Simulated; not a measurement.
C$_{2}$H$_{10}$AlAs: several calculations on one system

Part 1: Relaxation

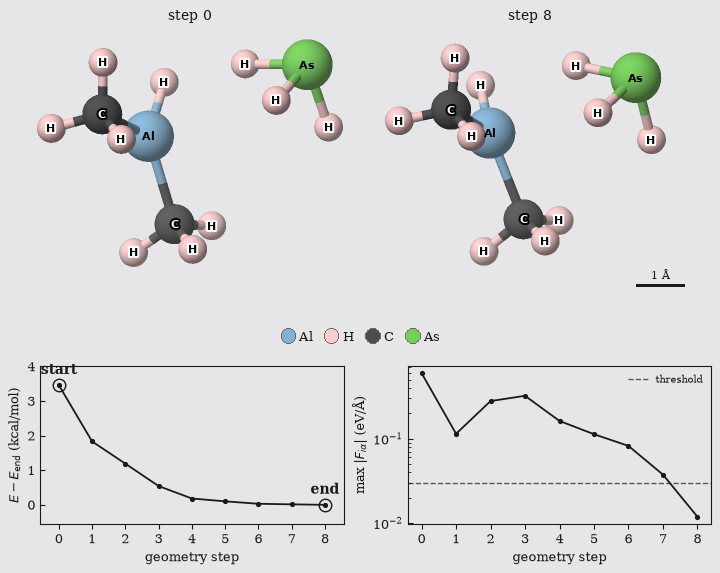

First and last geometry of a relaxation of C$_{2}$H$_{10}$AlAs, with the history of the run. Style: ball-and-stick. Shown at a tilt.

The run was meant to prepare an end point of a later path (reaction) calculation, from a guessed geometry; whether the relaxed structure still is that end point isn't judged here.

These are results of an electronic-structure code, RKS PBE0-D4/def2-SVP, not measurements.

The input:
```yaml
crystal:
  periodic: [false, false, false]
  atoms:
    - { symbol: Al, position_ang: [-0.566057, 0.643638, 0.205616] }
    - { symbol: H, position_ang: [-1.383847, 0.900028, -1.081136] }
    - { symbol: C, position_ang: [0.990957, 1.776068, 0.571154] }
    - { symbol: C, position_ang: [-1.115611, -0.794844, 1.415725] }
    - { symbol: H, position_ang: [-0.295303, -0.306563, -2.12425] }
    - { symbol: As, position_ang: [0.636411, -1.385662, -2.638785] }
    - { symbol: H, position_ang: [1.318642, 2.332188, -0.320968] }
    - { symbol: H, position_ang: [1.849067, 1.200865, 0.955626] }
    - { symbol: H, position_ang: [0.748781, 2.526063, 1.345689] }
    - { symbol: H, position_ang: [-1.653992, -0.38827, 2.290389] }
    - { symbol: H, position_ang: [-0.252196, -1.352418, 1.813918] }
    - { symbol: H, position_ang: [-1.792015, -1.510694, 0.923643] }
    - { symbol: H, position_ang: [-0.107037, -2.471379, -1.867066] }
    - { symbol: H, position_ang: [1.622201, -1.16892, -1.489554] }
basis:
  gaussian: { orbitals: def2-SVP }
hamiltonian:
  xc: pbe0
  dispersion: d4
relax:
  f_tol: 0.03
  max_steps: 50
```

Launched with:
```bash
dft run input.yaml --threads 4 --pin off --max-ram 5120MiB --backend cpu --events-out ev --progress --plain --runs-dir out
```

### What do the curves and the structures tell?

It converged. H2 moves most after the best rigid fit: 0.60 Å. By element the largest moves are H 0.60 Å, As 0.40 Å, C 0.21 Å, Al 0.11 Å. Some distances before and after: Al1–As6 3.695 → 3.381 Å, Al1–H5 2.531 → 2.289 Å, Al1–H2 1.546 → 1.603 Å, H5–As6 1.516 → 1.539 Å. The energy falls by 3.46 kcal/mol in 8 geometry steps. Largest force component: 0.6 eV/Å at the start, 0.012 eV/Å at the end.

| step | E − E(0), kcal/mol | largest force component, eV/Å |
| --- | --- | --- |
| 0 | 0.00 | 0.5984 |
| 1 | -1.63 | 0.1145 |
| 2 | -2.27 | 0.2793 |
| 3 | -2.92 | 0.3223 |
| 4 | -3.28 | 0.1624 |
| 5 | -3.36 | 0.1132 |
| 6 | -3.43 | 0.0822 |
| 7 | -3.45 | 0.0376 |
| 8 | -3.46 | 0.0119 |

Part 2: Relaxation

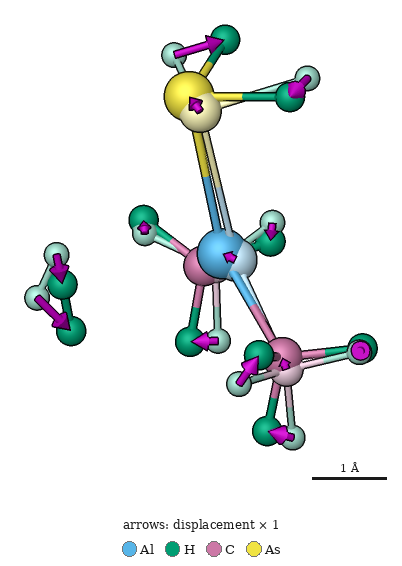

This is a relaxation of C$_{2}$H$_{10}$AlAs. The starting structure is drawn faded, the final one solid; purple arrows show the displacements, at their true length. The two geometries are superimposed by the best rigid fit.

A ball-and-stick model, seen from a free direction.

The run was meant to prepare an end point of a later path (reaction) calculation, from a guessed geometry; whether the relaxed structure still is that end point isn't judged here.

The calculation used RKS PBE0-D4/def2-SVP. (no spin polarisation; force threshold 0.03 eV/Å; at most 50 steps)

Atoms of which element are displaced furthest, and by how much?

Hydrogen: up to 0.73 Å, against 0.28 Å for arsenic.

Describe the change and its energy.

An H atom moves most after the best rigid fit: 0.73 Å. By element the largest moves are H 0.73 Å, As 0.28 Å, Al 0.20 Å, C 0.18 Å. Near-neighbour distances that change, for instance: Al–H 2.818 → 2.337 Å, Al–H 2.586 → 2.321 Å, H–H 0.707 → 0.767 Å, Al–As 2.412 → 2.455 Å. Among other motions, groups turn about Al–As by about 35°, Al–C by about 20°. The energy falls by 16.2 kJ/mol in 14 accepted moves (15 points after the start). Largest force component: 1.7 eV/Å at the start, 0.025 eV/Å at the end. The line search rejected the trial step at point 8 of the run, counted from 0. The forces were under the threshold at step 9 (counted from 0), but the run went on from there.

Limits of the set-up: the start holds two separate molecules, 2.6 Å apart at their closest, whose relative position is a soft coordinate.

Part 3: Path

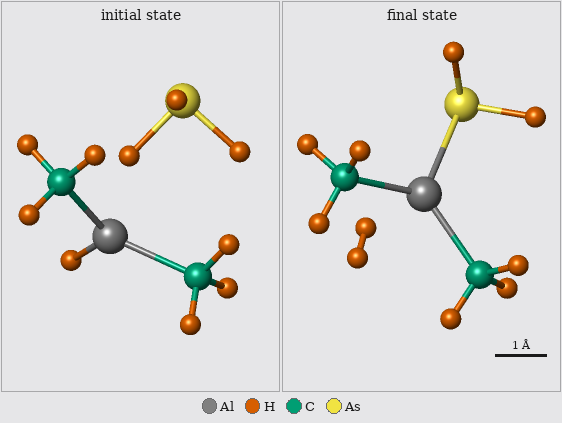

The two relaxed end points of a path for C2H10AlAs, made up at the start of C2H7Al and AsH3. A ball-and-stick model, seen at a tilt.

All numbers below come from RKS PBE0-D4/def2-SVP.

Run with 5 movable images; climbing image; force threshold 0.03 eV/Å; iteration limit 60.

Start:
```xyz
14

Al   -0.6400    0.6504    0.1206
H    -1.7720    1.2773   -0.8253
C     1.0187    1.6667    0.3949
C    -1.0881   -0.9035    1.2344
H    -0.2434   -0.1566   -1.9849
As    0.7306   -1.3144   -2.2651
H     1.3702    2.1651   -0.5237
H     1.8439    1.0501    0.7882
H     0.8423    2.4684    1.1353
H    -1.5693   -0.5603    2.1686
H    -0.2018   -1.4874    1.5317
H    -1.8033   -1.5860    0.7474
H    -0.1010   -2.2968   -1.4511
H     1.6133   -0.9730   -1.0710
```

End:
```xyz
14

Al    0.0961   -0.0886   -0.0352
H    -1.6848    1.2133   -0.8072
C     1.0891    1.5530    0.3737
C    -1.1784   -0.8838    1.2261
H    -1.4476    0.8939   -1.4631
As    0.6921   -1.3183   -2.0751
H     1.3928    2.1020   -0.5335
H     2.0198    1.2997    0.9132
H     0.5243    2.2454    1.0203
H    -1.6909   -0.1321    1.8489
H    -0.6379   -1.5547    1.9175
H    -1.9451   -1.4987    0.7276
H     0.5923   -2.6594   -1.3547
H     2.1782   -1.1718   -1.7585
```

### Predict the minimum-energy path and its barrier.

The highest point, image 2, lies 0.60 eV above the start and 0.95 eV above the end; the end is at −0.35 eV relative to the start. Breaking: Al1–H2 (1.60 → 1.72 at the top → 2.34 Å), H5–As6 (1.54 → 1.88 at the top → 3.14 Å). Forming: Al1–As6 (3.38 → 2.75 at the top → 2.46 Å), H2–H5 (2.40 → 1.11 at the top → 0.77 Å). The band converged in 11 iterations, with a climbing image at the top. At the top, the vibrational analysis gives one imaginary mode (937i cm⁻¹), as a transition state must have.

Energies of the converged images:

```json
{"image": "0", "path (Å)": "0.00", "E (eV)": "0.000"}
{"image": "1", "path (Å)": "0.64", "E (eV)": "0.105"}
{"image": "2", "path (Å)": "1.27", "E (eV)": "0.600"}
{"image": "3", "path (Å)": "1.91", "E (eV)": "0.015"}
{"image": "4", "path (Å)": "2.55", "E (eV)": "-0.284"}
{"image": "5", "path (Å)": "3.19", "E (eV)": "-0.338"}
{"image": "6", "path (Å)": "3.83", "E (eV)": "-0.349"}
```

The geometry at the top of the path:

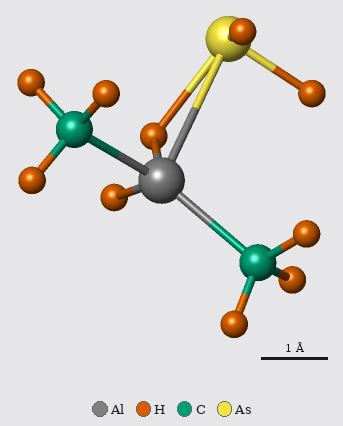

Limits of the set-up: the start holds two separate molecules, 2.3 Å apart at their closest, whose relative position is a soft coordinate.

Cost: 3.5 min on 4 threads of Arm Neoverse N1, with other jobs on the host, peak memory 0.34 GiB.
